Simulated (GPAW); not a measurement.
# A carbon nanotube (4, 4); one C replaced by Al: transmission at several levels

Aim: T(E), conductance and thermopower of a carbon nanotube (4, 4); one C replaced by Al, and what cheaper settings cost in accuracy.

Calculated with GPAW 26.7.0; GPAW LCAO, PAW setups; Landauer transmission from Green's functions with principal layers (ASE), zero bias.

### Step 1. Starting point

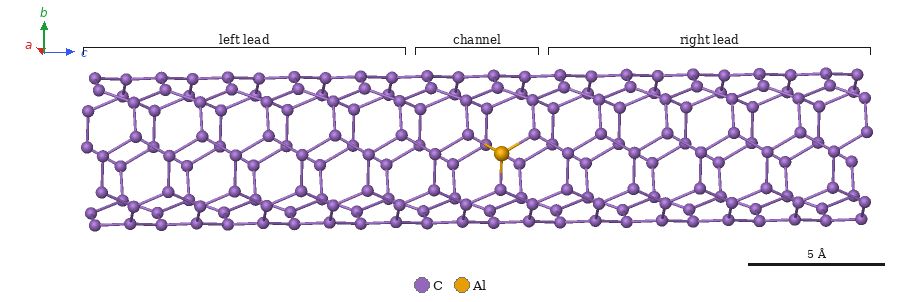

The cell as given, from the side, with the c axis across the page (carbon purple, aluminium orange).

The cell holds 192 atoms: 191 C and 1 Al. Its edges and angles: a = 13.424 Å, b = 13.424 Å, c = 29.514 Å, α = 90.0°, β = 90.0°, γ = 90.0°. Regions: left lead, 80 atoms (80 C); channel, 32 atoms (31 C and 1 Al); right lead, 80 atoms (80 C). Vacuum lies along a and b. The structure is stacked along c, and the current runs across the ab planes.

### Step 2. Single-zeta polarised basis

The second zeta is dropped, the polarisation orbitals stay.

run.py

```python
import json
import numpy as np
from ase import Atoms
from ase.transport.calculators import TransportCalculator
from gpaw import GPAW, FermiDirac
from gpaw.lcao.tools import get_lcao_hamiltonian
from scipy.linalg import eigh

# The junction with lead layers at both ends, along the third cell vector
device = Atoms(
    ['C', 'C', 'C', 'C', 'C', 'C', 'C', 'C', 'C', 'C', 'C', 'C', 'C', 'C', 'C', 'C', 'C', 'C', 'C', 'C', 'C', 'C', 'C', 'C', 'C', 'C', 'C', 'C', 'C', 'C', 'C', 'C', 'C', 'C', 'C', 'C', 'C', 'C', 'C', 'C', 'C', 'C', 'C', 'C', 'C', 'C', 'C', 'C', 'C', 'C', 'C', 'C', 'C', 'C', 'C', 'C', 'C', 'C', 'C', 'C', 'C', 'C', 'C', 'C', 'C', 'C', 'C', 'C', 'C', 'C', 'C', 'C', 'C', 'C', 'C', 'C', 'C', 'C', 'C', 'C', 'C', 'C', 'C', 'C', 'C', 'C', 'C', 'C', 'C', 'C', 'C', 'C', 'C', 'C', 'C', 'C', 'Al', 'C', 'C', 'C', 'C', 'C', 'C', 'C', 'C', 'C', 'C', 'C', 'C', 'C', 'C', 'C', 'C', 'C', 'C', 'C', 'C', 'C', 'C', 'C', 'C', 'C', 'C', 'C', 'C', 'C', 'C', 'C', 'C', 'C', 'C', 'C', 'C', 'C', 'C', 'C', 'C', 'C', 'C', 'C', 'C', 'C', 'C', 'C', 'C', 'C', 'C', 'C', 'C', 'C', 'C', 'C', 'C', 'C', 'C', 'C', 'C', 'C', 'C', 'C', 'C', 'C', 'C', 'C', 'C', 'C', 'C', 'C', 'C', 'C', 'C', 'C', 'C', 'C', 'C', 'C', 'C', 'C', 'C', 'C', 'C', 'C', 'C', 'C', 'C', 'C', 'C', 'C', 'C', 'C', 'C', 'C'],
    positions=[
        [4.00000, 6.71200, 0.61488],
        [4.36334, 5.35600, 0.61488],
        [5.35600, 9.06066, 0.61488],
        [6.71200, 9.42400, 0.61488],
        [6.71200, 4.00000, 0.61488],
        [8.06800, 4.36334, 0.61488],
        [9.06066, 8.06800, 0.61488],
        [9.42400, 6.71200, 0.61488],
        [4.09241, 7.41392, 1.84463],
        [4.79433, 8.62967, 1.84463],
        [4.79433, 4.79433, 1.84463],
        [6.01008, 4.09241, 1.84463],
        [7.41392, 9.33159, 1.84463],
        [8.62967, 8.62967, 1.84463],
        [8.62967, 4.79433, 1.84463],
        [9.33159, 6.01008, 1.84463],
        [4.00000, 6.71200, 3.07439],
        [4.36334, 5.35600, 3.07439],
        [5.35600, 9.06066, 3.07439],
        [6.71200, 9.42400, 3.07439],
        [6.71200, 4.00000, 3.07439],
        [8.06800, 4.36334, 3.07439],
        [9.06066, 8.06800, 3.07439],
        [9.42400, 6.71200, 3.07439],
        [4.09241, 7.41392, 4.30415],
        [4.79433, 8.62967, 4.30415],
        [4.79433, 4.79433, 4.30415],
        [6.01008, 4.09241, 4.30415],
        [7.41392, 9.33159, 4.30415],
        [8.62967, 8.62967, 4.30415],
[... 156 atom lines left out ...]
        [4.79433, 4.79433, 28.89927],
        [6.01008, 4.09241, 28.89927],
        [7.41392, 9.33159, 28.89927],
        [8.62967, 8.62967, 28.89927],
        [8.62967, 4.79433, 28.89927],
        [9.33159, 6.01008, 28.89927]],
    cell=[[13.424, 0.0, 0.0], [0.0, 13.424, 0.0], [0.0, 0.0, 29.51415]],
    pbc=True)

# One principal layer of the lead: the first 48 atoms of the device
lead = Atoms(
    ['C', 'C', 'C', 'C', 'C', 'C', 'C', 'C', 'C', 'C', 'C', 'C', 'C', 'C', 'C', 'C', 'C', 'C', 'C', 'C', 'C', 'C', 'C', 'C', 'C', 'C', 'C', 'C', 'C', 'C', 'C', 'C', 'C', 'C', 'C', 'C', 'C', 'C', 'C', 'C', 'C', 'C', 'C', 'C', 'C', 'C', 'C', 'C'],
    positions=[
        [4.00000, 6.71200, 0.61488],
        [4.36334, 5.35600, 0.61488],
        [5.35600, 9.06066, 0.61488],
        [6.71200, 9.42400, 0.61488],
        [6.71200, 4.00000, 0.61488],
        [8.06800, 4.36334, 0.61488],
        [9.06066, 8.06800, 0.61488],
        [9.42400, 6.71200, 0.61488],
        [4.09241, 7.41392, 1.84463],
        [4.79433, 8.62967, 1.84463],
        [4.79433, 4.79433, 1.84463],
        [6.01008, 4.09241, 1.84463],
        [7.41392, 9.33159, 1.84463],
        [8.62967, 8.62967, 1.84463],
        [8.62967, 4.79433, 1.84463],
        [9.33159, 6.01008, 1.84463],
        [4.00000, 6.71200, 3.07439],
        [4.36334, 5.35600, 3.07439],
        [5.35600, 9.06066, 3.07439],
        [6.71200, 9.42400, 3.07439],
        [6.71200, 4.00000, 3.07439],
        [8.06800, 4.36334, 3.07439],
        [9.06066, 8.06800, 3.07439],
        [9.42400, 6.71200, 3.07439],
        [4.09241, 7.41392, 4.30415],
        [4.79433, 8.62967, 4.30415],
        [4.79433, 4.79433, 4.30415],
        [6.01008, 4.09241, 4.30415],
        [7.41392, 9.33159, 4.30415],
        [8.62967, 8.62967, 4.30415],
        [8.62967, 4.79433, 4.30415],
        [9.33159, 6.01008, 4.30415],
        [4.00000, 6.71200, 5.53390],
        [4.36334, 5.35600, 5.53390],
        [5.35600, 9.06066, 5.53390],
        [6.71200, 9.42400, 5.53390],
        [6.71200, 4.00000, 5.53390],
        [8.06800, 4.36334, 5.53390],
        [9.06066, 8.06800, 5.53390],
        [9.42400, 6.71200, 5.53390],
        [4.09241, 7.41392, 6.76366],
        [4.79433, 8.62967, 6.76366],
        [4.79433, 4.79433, 6.76366],
        [6.01008, 4.09241, 6.76366],
        [7.41392, 9.33159, 6.76366],
        [8.62967, 8.62967, 6.76366],
        [8.62967, 4.79433, 6.76366],
        [9.33159, 6.01008, 6.76366]],
    cell=[[13.424, 0.0, 0.0], [0.0, 13.424, 0.0], [0.0, 0.0, 7.37854]],
    pbc=True)

settings = dict(mode='lcao', basis='szp(dzp)', xc='PBE', h=0.2,
                occupations=FermiDirac(0.1), maxiter=250,
                mixer=dict(beta=0.1, nmaxold=8, weight=100.0),
                convergence=dict(density=0.0001))
energies = np.arange(-2, 2 + 1e-9, 0.05)
eta = 0.0001
n1, n2 = 1, 1
# k and -k transmit alike, so half of the mesh across the current serves
mesh = [(i, j) for i in range(n1) for j in range(n2) if (i, j) <= (-i % n1, -j % n2)]
weights = np.array([1 if (i, j) == (-i % n1, -j % n2) else 2 for i, j in mesh]) / (n1 * n2)

# [... helper functions left out ...]
fermi_lead = ground_state(lead, (1, 1, 15), 'lead.txt')
fermi_device = ground_state(device, (1, 1, 3), 'device.txt')
# [... loop over the mesh left out, but for ...]
        # Shift the lead onto the potential of the device's first layer
        shift = ((H[:, 0, 0] - H0[:, 0, 0]) / S0[0, 0]).real.mean()
# [...]
kT = 8.617333e-5 * 300
bias = [0.1, 0.2, 0.5, 1.0, 1.5, 2.0]
# [... integrals and printing left out ...]
```

Run with:

```bash
> OMP_NUM_THREADS=1 OPENBLAS_NUM_THREADS=1 python run.py
```

Output:

```text
basis functions: device 1728, principal layer 432
Fermi level: lead -2.5655 eV, device -2.5981 eV; lead shifted by 0.0105 eV
largest coupling past the next layer 5.35e-15 eV, largest misfit of the first layer 0.027 eV
  E-E_F (eV)   T (one spin)  [channel counts left out]
    -2.000    4.1185e+00
    -1.950    3.3203e+00
    -1.900    3.8245e+00
    -1.850    3.5153e+00
    -1.800    3.0364e+00
    -1.750    1.5097e+00
    -1.700    9.7543e-01
    -1.650    9.4972e-01
    -1.600    9.9822e-01
    -1.550    1.1606e+00
    -1.500    1.3772e+00
    -1.450    1.3992e+00
    -1.400    1.3344e+00
    -1.350    1.2651e+00
    -1.300    1.2047e+00
    -1.250    1.1526e+00
[...]
1.650    6.2818e+00
     1.700    6.5060e+00
     1.750    5.9370e+00
     1.800    5.7934e+00
     1.850    5.8046e+00
     1.900    5.8382e+00
     1.950    5.8746e+00
     2.000    5.9080e+00
conductance at 300 K: 1.7411 G0 a cell; thermopower -2.032 uV/K
current from the zero-bias T(E) at 0.1 V: 13.487 uA
current from the zero-bias T(E) at 0.2 V: 26.954 uA
current from the zero-bias T(E) at 0.5 V: 67.035 uA
current from the zero-bias T(E) at 1.0 V: 131.64 uA
current from the zero-bias T(E) at 1.5 V: 192.17 uA
current from the zero-bias T(E) at 2.0 V: 251.8 uA
```

Run time: 27 min. Hardware: 1 thread of Intel Xeon Platinum 8488C (Sapphire Rapids), shared host; peak memory 3.5 GiB.

This step gave:

```yaml
conductance: 1.741 G₀
thermopower: -2.032 μV/K
largest_coupling_past_the_next_principal_layer: 5.35e-15 eV
largest_misfit_of_the_first_principal_layer: 0.02743 eV
shift_that_aligns_the_lead: 0.01046 eV
basis_functions_of_the_junction: 1728
basis_functions_of_a_principal_layer: 432
transmission_at_the_fermi_level_one_spin: 1.743
```

One spin. Table of transmission, zone mean by energy, zero at the Fermi level:

```
energy (eV)  transmission, zone mean
    -2.0000                     4.12
    -1.9000                     3.82
    -1.7500                     1.51
    -1.5000                     1.38
    -1.2500                     1.15
    -1.0000                    1.000
    -0.7500                     1.09
    -0.5000                     1.35
    -0.2500                     1.59
     0.0000                     1.74
     0.2500                     1.83
     0.5000                     1.89
     0.7500                     1.93
     1.0000                     2.60
     1.2500                     5.17
     1.5000                     6.56
     1.5500                     6.66
     1.7000                     6.51
     1.7500                     5.94
     2.0000                     5.91
```

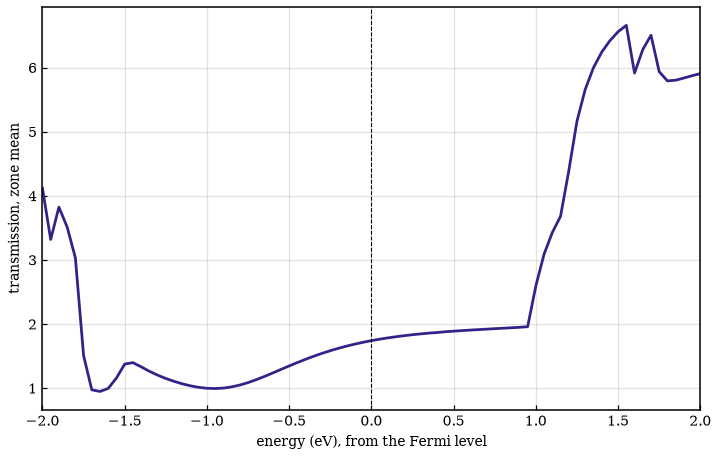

Transmission, zone mean, plotted against energy.

Not self-consistent under bias; the bias window is split evenly. Current through one cell, from the zero-bias transmission against bias:

```
bias (V)  current through one cell, from the zero-bias transmission (μA)
   0.100                                                            13.5
   0.200                                                            27.0
   0.500                                                            67.0
   1.000                                                             132
   1.500                                                             192
   2.000                                                             252
```

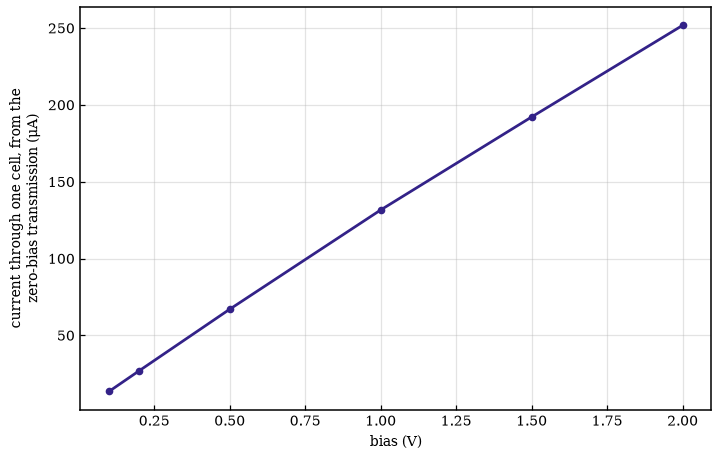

Current through one cell, from the zero-bias transmission against bias.

Table of transmission of the three most open eigenchannels by energy, zero at the Fermi level:

```
energy (eV)  channel 1  channel 2  channel 3
     -2.000      0.999      0.998      0.910
     -1.800      0.996      0.711      0.700
     -1.600      0.935     0.0633     1.9e-9
     -1.400      0.934      0.401    5.3e-12
     -1.200      0.987      0.120          0
     -1.000      0.995    0.00491    6.7e-12
     -0.800      0.997     0.0530          0
     -0.600      0.998      0.241          0
     -0.400      0.998      0.454          0
     -0.200      0.999      0.625          0
      0.000      0.999      0.744          0
      0.200      0.999      0.822          0
      0.400      0.999      0.871          0
      0.600      0.999      0.908    1.4e-12
      0.800      0.999      0.938    8.5e-11
      1.000      0.998      0.970      0.408
      1.200      0.997      0.995      0.956
      1.400      0.997      0.996      0.992
      1.600      0.998      0.994      0.983
      1.800      0.998      0.996      0.983
      2.000      0.998      0.997      0.990
```

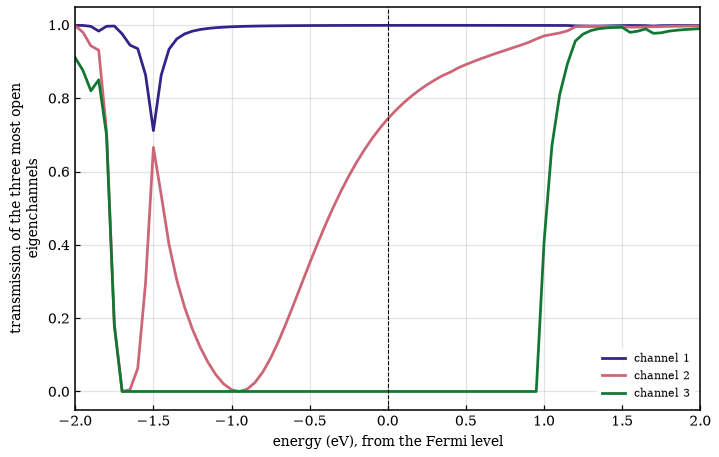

Transmission of the three most open eigenchannels, plotted against energy.

Couplings past the next layer reach 5.3e-15 eV, small enough to drop; the matrix elements of the cell's first layer differ from the bulk lead's by up to 0.027 eV. That layer keeps its own values in the calculation, and only beyond it is the lead taken as perfect.

### Step 3. Minimal basis, basis sz(dzp)

The minimal basis is the cheapest rung: no second zeta and no polarisation.

run.py, as its differences from that of step 2:

```diff
@@ -107,3 +107,3 @@
 
-settings = dict(mode='lcao', basis='szp(dzp)', xc='PBE', h=0.2,
+settings = dict(mode='lcao', basis='sz(dzp)', xc='PBE', h=0.2,
                 occupations=FermiDirac(0.1), maxiter=250,
```

Output:

```text
basis functions: device 768, principal layer 192
Fermi level: lead -3.4172 eV, device -3.4378 eV; lead shifted by 0.0067 eV
largest coupling past the next layer 3.36e-15 eV, largest misfit of the first layer 0.026 eV
  E-E_F (eV)   T (one spin)  [channel counts left out]
    -2.000    3.8138e+00
    -1.950    3.7449e+00
    -1.900    3.5551e+00
    -1.850    3.0912e+00
    -1.800    1.7935e+00
    -1.750    9.8054e-01
    -1.700    8.2173e-01
    -1.650    1.0124e+00
    -1.600    1.1840e+00
    -1.550    1.3873e+00
    -1.500    1.4643e+00
    -1.450    1.4337e+00
    -1.400    1.3694e+00
    -1.350    1.3020e+00
    -1.300    1.2390e+00
    -1.250    1.1821e+00
[...]
1.650    5.9984e+00
     1.700    6.0245e+00
     1.750    5.4106e+00
     1.800    5.6566e+00
     1.850    5.9461e+00
     1.900    5.5887e+00
     1.950    5.5853e+00
     2.000    5.6489e+00
conductance at 300 K: 1.721 G0 a cell; thermopower -2.144 uV/K
current from the zero-bias T(E) at 0.1 V: 13.331 uA
current from the zero-bias T(E) at 0.2 V: 26.641 uA
current from the zero-bias T(E) at 0.5 V: 66.251 uA
current from the zero-bias T(E) at 1.0 V: 130.08 uA
current from the zero-bias T(E) at 1.5 V: 189.92 uA
current from the zero-bias T(E) at 2.0 V: 247.04 uA
```

Elapsed: 4.8 min, on 1 thread; peak memory 2.3 GiB.

This step gave:

```
conductance                                    : 1.721 G₀
thermopower                                    : -2.144 μV/K
largest coupling past the next principal layer : 3.36e-15 eV
largest misfit of the first principal layer    : 0.02561 eV
shift that aligns the lead                     : 0.006742 eV
basis functions of the junction                : 768
basis functions of a principal layer           : 192
transmission at the Fermi level (one spin)     : 1.722
```

One spin. Transmission, zone mean against energy, zero at the Fermi level:

```
energy (eV)  transmission, zone mean
    -2.0000                     3.81
    -1.7500                    0.981
    -1.5000                     1.46
    -1.2500                     1.18
    -1.0000                     1.00
    -0.7500                     1.07
    -0.5000                     1.32
    -0.2500                     1.56
     0.0000                     1.72
     0.2500                     1.82
     0.5000                     1.88
     0.7500                     1.91
     1.0000                     1.94
     1.2500                     1.97
     1.5000                     5.04
     1.7000                     6.02
     1.7500                     5.41
     1.8500                     5.95
     2.0000                     5.65
```

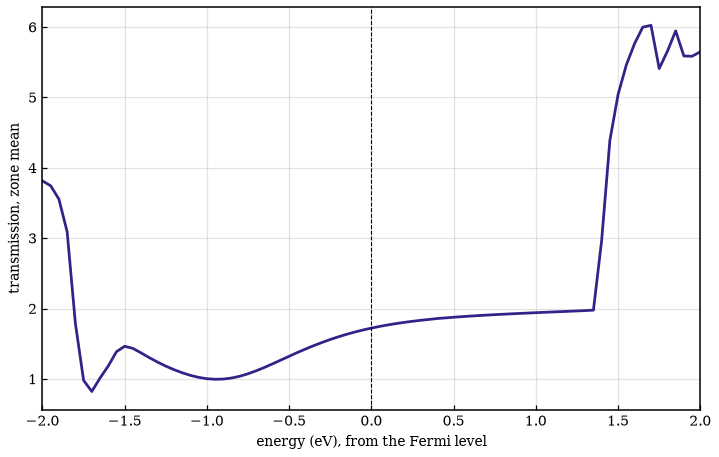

Transmission, zone mean, plotted against energy.

Not self-consistent under bias; the bias window is split evenly. Current through one cell, from the zero-bias transmission against bias:

```
bias (V)  current through one cell, from the zero-bias transmission (μA)
   0.100                                                            13.3
   0.200                                                            26.6
   0.500                                                            66.3
   1.000                                                             130
   1.500                                                             190
   2.000                                                             247
```

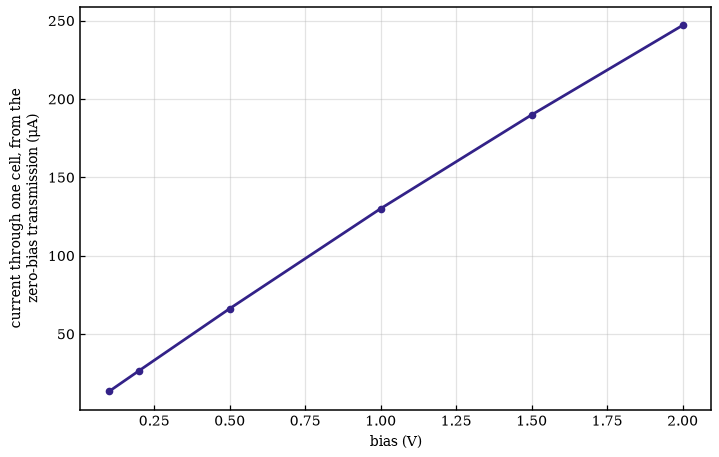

Current through one cell, from the zero-bias transmission against bias.

Transmission of the three most open eigenchannels against energy, zero at the Fermi level:

```
energy (eV)  channel 1  channel 2  channel 3
     -2.000      0.998      0.953      0.948
     -1.800      0.999      0.281      0.272
     -1.600      0.864      0.320    2.9e-10
     -1.400      0.946      0.424    2.0e-12
     -1.200      0.987      0.145          0
     -1.000      0.994    0.00938    1.8e-12
     -0.800      0.996     0.0422          0
     -0.600      0.997      0.218          0
     -0.400      0.998      0.428          0
     -0.200      0.998      0.601          0
      0.000      0.998      0.724          0
      0.200      0.998      0.805          0
      0.400      0.999      0.859          0
      0.600      0.999      0.894          0
      0.800      0.999      0.921          0
      1.000      0.999      0.943    1.1e-12
      1.200      0.999      0.963    4.8e-11
      1.400      0.998      0.989      0.462
      1.600      0.997      0.991      0.982
      1.800      0.997      0.992      0.984
      2.000      0.997      0.995      0.979
```

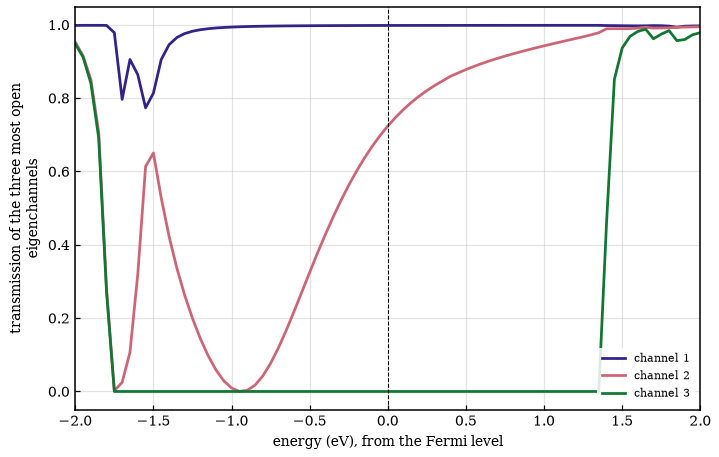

Transmission of the three most open eigenchannels against energy.

At the Fermi level the transmission is 1.72. The current reaches 247 μA at 2 V, close to what the ratio of current to bias at 0.1 V would give.

### Step 4. LDA in the szp basis: xc = "LDA"

Back in the szp basis, the functional changes from PBE to LDA, to set the spread between functionals beside that between bases.

run.py, as its differences from that of step 3:

```diff
@@ -107,3 +107,3 @@
 
-settings = dict(mode='lcao', basis='sz(dzp)', xc='PBE', h=0.2,
+settings = dict(mode='lcao', basis='szp(dzp)', xc='LDA', h=0.2,
                 occupations=FermiDirac(0.1), maxiter=250,
```

Output:

```text
basis functions: device 1728, principal layer 432
Fermi level: lead -2.7944 eV, device -2.8286 eV; lead shifted by 0.0069 eV
largest coupling past the next layer 3.24e-15 eV, largest misfit of the first layer 0.029 eV
  E-E_F (eV)   T (one spin)  [channel counts left out]
    -2.000    4.1620e+00
    -1.950    4.1160e+00
    -1.900    3.3209e+00
[...]
1.950    5.8907e+00
     2.000    5.9245e+00
conductance at 300 K: 1.7458 G0 a cell; thermopower -2.042 uV/K
current from the zero-bias T(E) at 0.1 V: 13.525 uA
current from the zero-bias T(E) at 0.2 V: 27.034 uA
current from the zero-bias T(E) at 0.5 V: 67.242 uA
current from the zero-bias T(E) at 1.0 V: 132.01 uA
current from the zero-bias T(E) at 1.5 V: 192.56 uA
current from the zero-bias T(E) at 2.0 V: 251.74 uA
```

It took 26 min on 1 thread; peak memory 3.5 GiB.

This step gave:

```
conductance                                    : 1.746 G₀
thermopower                                    : -2.042 μV/K
largest coupling past the next principal layer : 3.24e-15 eV
largest misfit of the first principal layer    : 0.02900 eV
shift that aligns the lead                     : 0.006859 eV
basis functions of the junction                : 1728
basis functions of a principal layer           : 432
transmission at the Fermi level (one spin)     : 1.745
```

One spin. The transmission, zone mean by energy, zero at the Fermi level:

```
energy (eV)  transmission, zone mean
    -2.0000                     4.16
    -1.7500                     2.19
    -1.5000                     1.33
    -1.2500                     1.17
    -1.0000                     1.00
    -0.7500                     1.08
    -0.5000                     1.35
    -0.2500                     1.59
     0.0000                     1.75
     0.2500                     1.84
     0.5000                     1.89
     0.7500                     1.93
     1.0000                     2.40
     1.2500                     5.21
     1.5000                     6.57
     1.7500                     5.83
     2.0000                     5.92
```

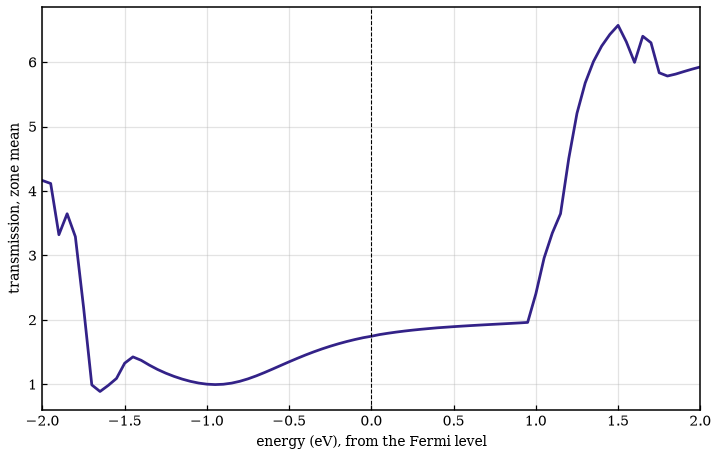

Transmission, zone mean against energy.

The conductance, 1.75 G₀, lies 0.3 % above that of the szp run.

[end of part 1 of 2]

[Logs are printed without paths, hosts, clocks, repeated set-up lines and the standing remarks that a program may print on its own settings, such as how far it seeks lower states.]

[Hosts, paths, dates, database ids (printed as entryN), source tags and the programs' standing remarks are cut or masked in the printed files.]
